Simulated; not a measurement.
# Molecular dynamics of C3H10BFSi (part 1 of 6)

- system: C3H10BFSi
- method: RKS PBE0/STO-3G

It belongs to a series of runs on one base structure; here: dynamics from the last frame of an earlier run. Figures and captions count atoms from 1; the log counts them from 0 in places.

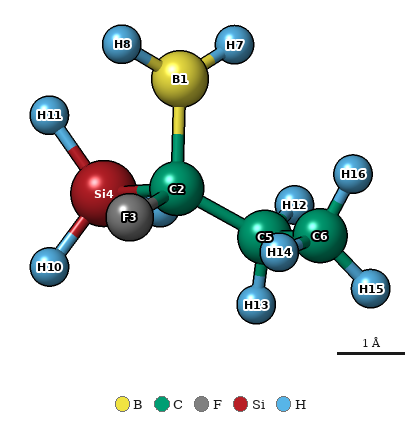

The input geometry (ball-and-stick view, seen at a tilt; atoms are numbered from 1 in the order of the input).

**Input**
```yaml
crystal:
  periodic: [false, false, false]
  atoms:
    - { symbol: B, position_ang: [-1.566386, -0.715585, 0.323421] }
    - { symbol: C, position_ang: [-0.106137, 0.032763, 0.524204] }
    - { symbol: F, position_ang: [-0.172443, 1.018288, 1.540182] }
    - { symbol: Si, position_ang: [0.656768, -1.571664, 1.187991] }
    - { symbol: C, position_ang: [0.604001, 0.496926, -0.752171] }
    - { symbol: C, position_ang: [-0.00044, 1.841904, -1.218743] }
    - { symbol: H, position_ang: [-1.816944, -1.222445, -0.661172] }
    - { symbol: H, position_ang: [-2.224193, -0.724635, 1.258563] }
    - { symbol: H, position_ang: [1.330069, -2.305467, 0.076526] }
    - { symbol: H, position_ang: [1.58489, -1.115006, 2.130261] }
    - { symbol: H, position_ang: [-0.284212, -2.478769, 1.825656] }
    - { symbol: H, position_ang: [0.544569, -0.402446, -1.464945] }
    - { symbol: H, position_ang: [1.634259, 0.667857, -0.610141] }
    - { symbol: H, position_ang: [-0.118665, 2.534607, -0.380221] }
    - { symbol: H, position_ang: [0.784842, 2.19074, -1.942874] }
    - { symbol: H, position_ang: [-0.929133, 1.732422, -1.726617] }
basis:
  gaussian: { orbitals: STO-3G }
hamiltonian:
  xc: pbe0
md:
  timestep: 0.5
  n_steps: 292
  ensemble: nvt_nose_hoover
  temperature: 700.0
  initial_velocities: maxwell_boltzmann
  seed: 155238
  nose_hoover: { tau: 20.0, chain_length: 1 }
```

Machine: 1 thread of Arm Neoverse V1, 24 GiB of memory available, shared host.

Launch command:
```bash
dft run input.yaml --threads 1 --pin off --max-ram 2048MiB --backend cpu --events-out ev --progress --plain --runs-dir out
```

**The program's output**
```
Engine: dft, aarch64-unknown-linux-gnu
Functional definition: PBE0
  parameter a = 0.25
  parameter kappa = 0.804
  parameter beta = 0.06672455060314922
  exchange = (1 - a)*pbe_x(kappa = kappa, mu = beta*pi^2/3) + a*exact_x
  correlation = pbe_c(beta = beta)
654 factors; integrals over basis functions are off by at most 1.5e-5 eV
mean field evaluation 1: about -14355.0480 eV, gradient 1.8e1 eV
mean field evaluation 2: about -14355.4228 eV, gradient 1.6e1 eV
mean field evaluation 4: about -14356.2260 eV, gradient 6.1e-1 eV
mean field evaluation 8: about -14356.1649 eV, gradient 1.2e-2 eV
mean field -14356.16490147 eV, -527.5793291711 hartree, gradient 4.3e-5 eV, S^2 0.000000; 0 other end points of the search recorded, 0 dependent functions left out
the calculation of the forces begins
reference -14356.16492106 eV, -527.5793298909 hartree; 28, 28 occupied and 16, 16 virtual orbitals, 654 factors
md step     0: t =     0.00 fs  T =   700.0 K  F+E_penalty+E_count = -14356.16490147 eV  E_kin = 1.266748 eV  conserved = -14354.89815348 eV  (22 SCF iters)
these checks for a lower state are left out or cut short: starts, cluster_reference, orbital_swaps, neighbouring_geometries, increment
654 factors; integrals over basis functions are off by at most 1.6e-5 eV
mean field evaluation 16: about -14356.1860 eV, gradient 2.8e-3 eV
mean field -14356.12082595 eV, -527.5777094256 hartree, gradient 2.6e-5 eV, S^2 0.000000; 0 other end points of the search recorded, 0 dependent functions left out
the calculation of the forces begins
reference -14356.12084558 eV, -527.5777101467 hartree; 28, 28 occupied and 16, 16 virtual orbitals, 654 factors
md step     1: t =     0.50 fs  T =   676.2 K  F+E_penalty+E_count = -14356.12082595 eV  E_kin = 1.223649 eV  conserved = -14354.89718388 eV  (27 SCF iters)
[... from here on the SCF iterations and repeated set-up lines of each step are left out, up to the last step ...]
md step     2: t =     1.00 fs  T =   648.4 K  F+E_penalty+E_count = -14356.06968137 eV  E_kin = 1.173330 eV  conserved = -14354.89641557 eV  (26 SCF iters)
md step     3: t =     1.50 fs  T =   622.7 K  F+E_penalty+E_count = -14356.02271847 eV  E_kin = 1.126863 eV  conserved = -14354.89608057 eV  (26 SCF iters)
md step     4: t =     2.00 fs  T =   602.0 K  F+E_penalty+E_count = -14355.98490047 eV  E_kin = 1.089371 eV  conserved = -14354.89606137 eV  (27 SCF iters)
md step     5: t =     2.50 fs  T =   586.5 K  F+E_penalty+E_count = -14355.95643469 eV  E_kin = 1.061356 eV  conserved = -14354.89609495 eV  (27 SCF iters)
md step     6: t =     3.00 fs  T =   576.0 K  F+E_penalty+E_count = -14355.93659748 eV  E_kin = 1.042298 eV  conserved = -14354.89600234 eV  (27 SCF iters)
md step     7: t =     3.50 fs  T =   571.0 K  F+E_penalty+E_count = -14355.92643537 eV  E_kin = 1.033245 eV  conserved = -14354.89579919 eV  (26 SCF iters)
md step     8: t =     4.00 fs  T =   572.9 K  F+E_penalty+E_count = -14355.92857358 eV  E_kin = 1.036655 eV  conserved = -14354.89566731 eV  (25 SCF iters)
md step     9: t =     4.50 fs  T =   582.4 K  F+E_penalty+E_count = -14355.94456384 eV  E_kin = 1.053896 eV  conserved = -14354.89580447 eV  (26 SCF iters)
md step    10: t =     5.00 fs  T =   598.2 K  F+E_penalty+E_count = -14355.97201700 eV  E_kin = 1.082548 eV  conserved = -14354.89624764 eV  (26 SCF iters)
md step    11: t =     5.50 fs  T =   616.7 K  F+E_penalty+E_count = -14356.00412166 eV  E_kin = 1.115968 eV  conserved = -14354.89681998 eV  (26 SCF iters)
md step    12: t =     6.00 fs  T =   633.1 K  F+E_penalty+E_count = -14356.03220366 eV  E_kin = 1.145670 eV  conserved = -14354.89731125 eV  (27 SCF iters)
md step    13: t =     6.50 fs  T =   643.3 K  F+E_penalty+E_count = -14356.04879123 eV  E_kin = 1.164165 eV  conserved = -14354.89769942 eV  (26 SCF iters)
md step    14: t =     7.00 fs  T =   644.1 K  F+E_penalty+E_count = -14356.04816718 eV  E_kin = 1.165589 eV  conserved = -14354.89808633 eV  (25 SCF iters)
md step    15: t =     7.50 fs  T =   632.8 K  F+E_penalty+E_count = -14356.02536726 eV  E_kin = 1.145052 eV  conserved = -14354.89835734 eV  (25 SCF iters)
md step    16: t =     8.00 fs  T =   608.2 K  F+E_penalty+E_count = -14355.97807004 eV  E_kin = 1.100622 eV  conserved = -14354.89808986 eV  (23 SCF iters)
md step    17: t =     8.50 fs  T =   573.9 K  F+E_penalty+E_count = -14355.91227469 eV  E_kin = 1.038544 eV  conserved = -14354.89702603 eV  (26 SCF iters)
md step    18: t =     9.00 fs  T =   539.2 K  F+E_penalty+E_count = -14355.84526312 eV  E_kin = 0.975699 eV  conserved = -14354.89558446 eV  (26 SCF iters)
md step    19: t =     9.50 fs  T =   515.7 K  F+E_penalty+E_count = -14355.79903355 eV  E_kin = 0.933223 eV  conserved = -14354.89468459 eV  (26 SCF iters)
md step    20: t =    10.00 fs  T =   510.5 K  F+E_penalty+E_count = -14355.78688520 eV  E_kin = 0.923877 eV  conserved = -14354.89496256 eV  (27 SCF iters)
md step    21: t =    10.50 fs  T =   521.2 K  F+E_penalty+E_count = -14355.80411549 eV  E_kin = 0.943233 eV  conserved = -14354.89624632 eV  (26 SCF iters)
md step    22: t =    11.00 fs  T =   537.0 K  F+E_penalty+E_count = -14355.83039374 eV  E_kin = 0.971787 eV  conserved = -14354.89777299 eV  (27 SCF iters)
md step    23: t =    11.50 fs  T =   544.7 K  F+E_penalty+E_count = -14355.84108707 eV  E_kin = 0.985669 eV  conserved = -14354.89875709 eV  (27 SCF iters)
md step    24: t =    12.00 fs  T =   535.2 K  F+E_penalty+E_count = -14355.81942680 eV  E_kin = 0.968437 eV  conserved = -14354.89876840 eV  (26 SCF iters)
md step    25: t =    12.50 fs  T =   507.4 K  F+E_penalty+E_count = -14355.76361721 eV  E_kin = 0.918161 eV  conserved = -14354.89780087 eV  (26 SCF iters)
md step    26: t =    13.00 fs  T =   468.7 K  F+E_penalty+E_count = -14355.68737785 eV  E_kin = 0.848115 eV  conserved = -14354.89618680 eV  (26 SCF iters)
md step    27: t =    13.50 fs  T =   432.1 K  F+E_penalty+E_count = -14355.61497653 eV  E_kin = 0.781990 eV  conserved = -14354.89447324 eV  (26 SCF iters)
md step    28: t =    14.00 fs  T =   412.0 K  F+E_penalty+E_count = -14355.57268898 eV  E_kin = 0.745558 eV  conserved = -14354.89325579 eV  (26 SCF iters)
md step    29: t =    14.50 fs  T =   418.7 K  F+E_penalty+E_count = -14355.57946729 eV  E_kin = 0.757612 eV  conserved = -14354.89292995 eV  (26 SCF iters)
md step    30: t =    15.00 fs  T =   455.2 K  F+E_penalty+E_count = -14355.64063884 eV  E_kin = 0.823812 eV  conserved = -14354.89350288 eV  (26 SCF iters)
md step    31: t =    15.50 fs  T =   517.2 K  F+E_penalty+E_count = -14355.74735691 eV  E_kin = 0.935949 eV  conserved = -14354.89469771 eV  (27 SCF iters)
md step    32: t =    16.00 fs  T =   594.2 K  F+E_penalty+E_count = -14355.88041271 eV  E_kin = 1.075331 eV  conserved = -14354.89625456 eV  (26 SCF iters)
md step    33: t =    16.50 fs  T =   672.3 K  F+E_penalty+E_count = -14356.01431773 eV  E_kin = 1.216662 eV  conserved = -14354.89802470 eV  (27 SCF iters)
md step    34: t =    17.00 fs  T =   735.7 K  F+E_penalty+E_count = -14356.12038567 eV  E_kin = 1.331332 eV  conserved = -14354.89971164 eV  (23 SCF iters)
md step    35: t =    17.50 fs  T =   769.7 K  F+E_penalty+E_count = -14356.17203464 eV  E_kin = 1.392914 eV  conserved = -14354.90070043 eV  (27 SCF iters)
md step    36: t =    18.00 fs  T =   766.2 K  F+E_penalty+E_count = -14356.15426320 eV  E_kin = 1.386480 eV  conserved = -14354.90034704 eV  (27 SCF iters)
md step    37: t =    18.50 fs  T =   728.1 K  F+E_penalty+E_count = -14356.07302356 eV  E_kin = 1.317614 eV  conserved = -14354.89851126 eV  (26 SCF iters)
md step    38: t =    19.00 fs  T =   670.8 K  F+E_penalty+E_count = -14355.95681790 eV  E_kin = 1.213875 eV  conserved = -14354.89585137 eV  (27 SCF iters)
md step    39: t =    19.50 fs  T =   616.0 K  F+E_penalty+E_count = -14355.84637654 eV  E_kin = 1.114776 eV  conserved = -14354.89358851 eV  (26 SCF iters)
md step    40: t =    20.00 fs  T =   582.4 K  F+E_penalty+E_count = -14355.77611763 eV  E_kin = 1.053905 eV  conserved = -14354.89281319 eV  (27 SCF iters)
md step    41: t =    20.50 fs  T =   576.4 K  F+E_penalty+E_count = -14355.75776459 eV  E_kin = 1.043143 eV  conserved = -14354.89376450 eV  (26 SCF iters)
md step    42: t =    21.00 fs  T =   590.7 K  F+E_penalty+E_count = -14355.77659034 eV  E_kin = 1.068874 eV  conserved = -14354.89569217 eV  (26 SCF iters)
md step    43: t =    21.50 fs  T =   609.0 K  F+E_penalty+E_count = -14355.80228876 eV  E_kin = 1.102096 eV  conserved = -14354.89745879 eV  (27 SCF iters)
md step    44: t =    22.00 fs  T =   615.9 K  F+E_penalty+E_count = -14355.80598098 eV  E_kin = 1.114625 eV  conserved = -14354.89829018 eV  (27 SCF iters)
md step    45: t =    22.50 fs  T =   603.0 K  F+E_penalty+E_count = -14355.77249116 eV  E_kin = 1.091182 eV  conserved = -14354.89803413 eV  (27 SCF iters)
md step    46: t =    23.00 fs  T =   570.8 K  F+E_penalty+E_count = -14355.70355560 eV  E_kin = 1.032940 eV  conserved = -14354.89695685 eV  (26 SCF iters)
md step    47: t =    23.50 fs  T =   527.4 K  F+E_penalty+E_count = -14355.61435430 eV  E_kin = 0.954457 eV  conserved = -14354.89546592 eV  (27 SCF iters)
md step    48: t =    24.00 fs  T =   485.0 K  F+E_penalty+E_count = -14355.52731952 eV  E_kin = 0.877715 eV  conserved = -14354.89396209 eV  (27 SCF iters)
md step    49: t =    24.50 fs  T =   456.3 K  F+E_penalty+E_count = -14355.46570284 eV  E_kin = 0.825786 eV  conserved = -14354.89276935 eV  (27 SCF iters)
md step    50: t =    25.00 fs  T =   451.7 K  F+E_penalty+E_count = -14355.44813104 eV  E_kin = 0.817401 eV  conserved = -14354.89213268 eV  (26 SCF iters)
md step    51: t =    25.50 fs  T =   476.7 K  F+E_penalty+E_count = -14355.48437356 eV  E_kin = 0.862625 eV  conserved = -14354.89226104 eV  (26 SCF iters)
md step    52: t =    26.00 fs  T =   530.2 K  F+E_penalty+E_count = -14355.57192565 eV  E_kin = 0.959395 eV  conserved = -14354.89328160 eV  (23 SCF iters)
md step    53: t =    26.50 fs  T =   603.4 K  F+E_penalty+E_count = -14355.69432924 eV  E_kin = 1.091902 eV  conserved = -14354.89501024 eV  (27 SCF iters)
md step    54: t =    27.00 fs  T =   681.8 K  F+E_penalty+E_count = -14355.82436332 eV  E_kin = 1.233741 eV  conserved = -14354.89681784 eV  (27 SCF iters)
md step    55: t =    27.50 fs  T =   750.0 K  F+E_penalty+E_count = -14355.93376537 eV  E_kin = 1.357296 eV  conserved = -14354.89787372 eV  (27 SCF iters)
md step    56: t =    28.00 fs  T =   799.0 K  F+E_penalty+E_count = -14356.00576887 eV  E_kin = 1.445845 eV  conserved = -14354.89766328 eV  (26 SCF iters)
md step    57: t =    28.50 fs  T =   829.5 K  F+E_penalty+E_count = -14356.04276944 eV  E_kin = 1.501024 eV  conserved = -14354.89640441 eV  (26 SCF iters)
md step    58: t =    29.00 fs  T =   850.8 K  F+E_penalty+E_count = -14356.06294818 eV  E_kin = 1.539703 eV  conserved = -14354.89501454 eV  (26 SCF iters)
md step    59: t =    29.50 fs  T =   873.6 K  F+E_penalty+E_count = -14356.08646556 eV  E_kin = 1.580865 eV  conserved = -14354.89450891 eV  (27 SCF iters)
md step    60: t =    30.00 fs  T =   901.3 K  F+E_penalty+E_count = -14356.12023846 eV  E_kin = 1.631082 eV  conserved = -14354.89520494 eV  (27 SCF iters)
md step    61: t =    30.50 fs  T =   928.1 K  F+E_penalty+E_count = -14356.15287559 eV  E_kin = 1.679483 eV  conserved = -14354.89651303 eV  (27 SCF iters)
md step    62: t =    31.00 fs  T =   942.4 K  F+E_penalty+E_count = -14356.16296679 eV  E_kin = 1.705326 eV  conserved = -14354.89753358 eV  (26 SCF iters)
md step    63: t =    31.50 fs  T =   934.4 K  F+E_penalty+E_count = -14356.13262770 eV  E_kin = 1.690929 eV  conserved = -14354.89769609 eV  (26 SCF iters)
md step    64: t =    32.00 fs  T =   901.3 K  F+E_penalty+E_count = -14356.05684964 eV  E_kin = 1.631017 eV  conserved = -14354.89689861 eV  (27 SCF iters)
md step    65: t =    32.50 fs  T =   848.4 K  F+E_penalty+E_count = -14355.94574602 eV  E_kin = 1.535216 eV  conserved = -14354.89539725 eV  (27 SCF iters)
md step    66: t =    33.00 fs  T =   787.2 K  F+E_penalty+E_count = -14355.82084539 eV  E_kin = 1.424503 eV  conserved = -14354.89372102 eV  (26 SCF iters)
md step    67: t =    33.50 fs  T =   731.2 K  F+E_penalty+E_count = -14355.70698053 eV  E_kin = 1.323259 eV  conserved = -14354.89249740 eV  (27 SCF iters)
md step    68: t =    34.00 fs  T =   690.7 K  F+E_penalty+E_count = -14355.62269264 eV  E_kin = 1.249937 eV  conserved = -14354.89212814 eV  (26 SCF iters)
md step    69: t =    34.50 fs  T =   669.1 K  F+E_penalty+E_count = -14355.57387443 eV  E_kin = 1.210804 eV  conserved = -14354.89259041 eV  (26 SCF iters)
md step    70: t =    35.00 fs  T =   662.9 K  F+E_penalty+E_count = -14355.55359908 eV  E_kin = 1.199555 eV  conserved = -14354.89356617 eV  (24 SCF iters)
md step    71: t =    35.50 fs  T =   663.9 K  F+E_penalty+E_count = -14355.54654897 eV  E_kin = 1.201411 eV  conserved = -14354.89470056 eV  (26 SCF iters)
md step    72: t =    36.00 fs  T =   662.3 K  F+E_penalty+E_count = -14355.53457603 eV  E_kin = 1.198592 eV  conserved = -14354.89566162 eV  (27 SCF iters)
md step    73: t =    36.50 fs  T =   649.9 K  F+E_penalty+E_count = -14355.50235790 eV  E_kin = 1.176081 eV  conserved = -14354.89604525 eV  (26 SCF iters)
md step    74: t =    37.00 fs  T =   623.4 K  F+E_penalty+E_count = -14355.44399148 eV  E_kin = 1.128214 eV  conserved = -14354.89544403 eV  (27 SCF iters)
md step    75: t =    37.50 fs  T =   588.3 K  F+E_penalty+E_count = -14355.36918555 eV  E_kin = 1.064665 eV  conserved = -14354.89375733 eV  (26 SCF iters)
md step    76: t =    38.00 fs  T =   558.9 K  F+E_penalty+E_count = -14355.30439499 eV  E_kin = 1.011377 eV  conserved = -14354.89152126 eV  (26 SCF iters)
md step    77: t =    38.50 fs  T =   553.7 K  F+E_penalty+E_count = -14355.28413688 eV  E_kin = 1.001951 eV  conserved = -14354.88992374 eV  (26 SCF iters)
md step    78: t =    39.00 fs  T =   585.8 K  F+E_penalty+E_count = -14355.33278069 eV  E_kin = 1.060063 eV  conserved = -14354.89017688 eV  (26 SCF iters)
md step    79: t =    39.50 fs  T =   653.3 K  F+E_penalty+E_count = -14355.44644350 eV  E_kin = 1.182233 eV  conserved = -14354.89245936 eV  (27 SCF iters)
md step    80: t =    40.00 fs  T =   737.8 K  F+E_penalty+E_count = -14355.59021711 eV  E_kin = 1.335154 eV  conserved = -14354.89552371 eV  (26 SCF iters)
md step    81: t =    40.50 fs  T =   813.6 K  F+E_penalty+E_count = -14355.71610278 eV  E_kin = 1.472386 eV  conserved = -14354.89770359 eV  (27 SCF iters)
md step    82: t =    41.00 fs  T =   860.8 K  F+E_penalty+E_count = -14355.78771167 eV  E_kin = 1.557791 eV  conserved = -14354.89820827 eV  (26 SCF iters)
md step    83: t =    41.50 fs  T =   872.2 K  F+E_penalty+E_count = -14355.79313836 eV  E_kin = 1.578423 eV  conserved = -14354.89737017 eV  (27 SCF iters)
md step    84: t =    42.00 fs  T =   852.3 K  F+E_penalty+E_count = -14355.74172797 eV  E_kin = 1.542309 eV  conserved = -14354.89590302 eV  (26 SCF iters)
md step    85: t =    42.50 fs  T =   812.0 K  F+E_penalty+E_count = -14355.65421871 eV  E_kin = 1.469394 eV  conserved = -14354.89425408 eV  (26 SCF iters)
md step    86: t =    43.00 fs  T =   765.1 K  F+E_penalty+E_count = -14355.55567270 eV  E_kin = 1.384533 eV  conserved = -14354.89255225 eV  (26 SCF iters)
md step    87: t =    43.50 fs  T =   726.2 K  F+E_penalty+E_count = -14355.47249470 eV  E_kin = 1.314109 eV  conserved = -14354.89096853 eV  (26 SCF iters)
md step    88: t =    44.00 fs  T =   708.6 K  F+E_penalty+E_count = -14355.42892368 eV  E_kin = 1.282224 eV  conserved = -14354.88996189 eV  (27 SCF iters)
md step    89: t =    44.50 fs  T =   720.3 K  F+E_penalty+E_count = -14355.43976871 eV  E_kin = 1.303536 eV  conserved = -14354.89010169 eV  (24 SCF iters)
md step    90: t =    45.00 fs  T =   759.9 K  F+E_penalty+E_count = -14355.50199654 eV  E_kin = 1.375178 eV  conserved = -14354.89161732 eV  (26 SCF iters)
md step    91: t =    45.50 fs  T =   814.4 K  F+E_penalty+E_count = -14355.59159674 eV  E_kin = 1.473770 eV  conserved = -14354.89409199 eV  (27 SCF iters)
md step    92: t =    46.00 fs  T =   863.0 K  F+E_penalty+E_count = -14355.67014972 eV  E_kin = 1.561761 eV  conserved = -14354.89656398 eV  (27 SCF iters)
md step    93: t =    46.50 fs  T =   885.2 K  F+E_penalty+E_count = -14355.69969869 eV  E_kin = 1.601912 eV  conserved = -14354.89792390 eV  (27 SCF iters)
md step    94: t =    47.00 fs  T =   869.8 K  F+E_penalty+E_count = -14355.65986625 eV  E_kin = 1.574109 eV  conserved = -14354.89739485 eV  (27 SCF iters)
md step    95: t =    47.50 fs  T =   821.7 K  F+E_penalty+E_count = -14355.55962317 eV  E_kin = 1.486909 eV  conserved = -14354.89498479 eV  (26 SCF iters)
md step    96: t =    48.00 fs  T =   760.8 K  F+E_penalty+E_count = -14355.43656807 eV  E_kin = 1.376694 eV  conserved = -14354.89178458 eV  (26 SCF iters)
md step    97: t =    48.50 fs  T =   713.3 K  F+E_penalty+E_count = -14355.33973800 eV  E_kin = 1.290839 eV  conserved = -14354.88963884 eV  (27 SCF iters)
md step    98: t =    49.00 fs  T =   696.9 K  F+E_penalty+E_count = -14355.30185763 eV  E_kin = 1.261146 eV  conserved = -14354.88985780 eV  (27 SCF iters)
md step    99: t =    49.50 fs  T =   710.4 K  F+E_penalty+E_count = -14355.32002415 eV  E_kin = 1.285568 eV  conserved = -14354.89198966 eV  (27 SCF iters)
md step   100: t =    50.00 fs  T =   737.0 K  F+E_penalty+E_count = -14355.36181766 eV  E_kin = 1.333649 eV  conserved = -14354.89430025 eV  (27 SCF iters)
md step   101: t =    50.50 fs  T =   757.0 K  F+E_penalty+E_count = -14355.39036626 eV  E_kin = 1.369872 eV  conserved = -14354.89541307 eV  (27 SCF iters)
```

The PBE0/STO-3G dynamics run behind this (16 atoms in its input) took 19 min of wall time on one thread of Arm Neoverse V1. The machine was shared, and the program was a development build.
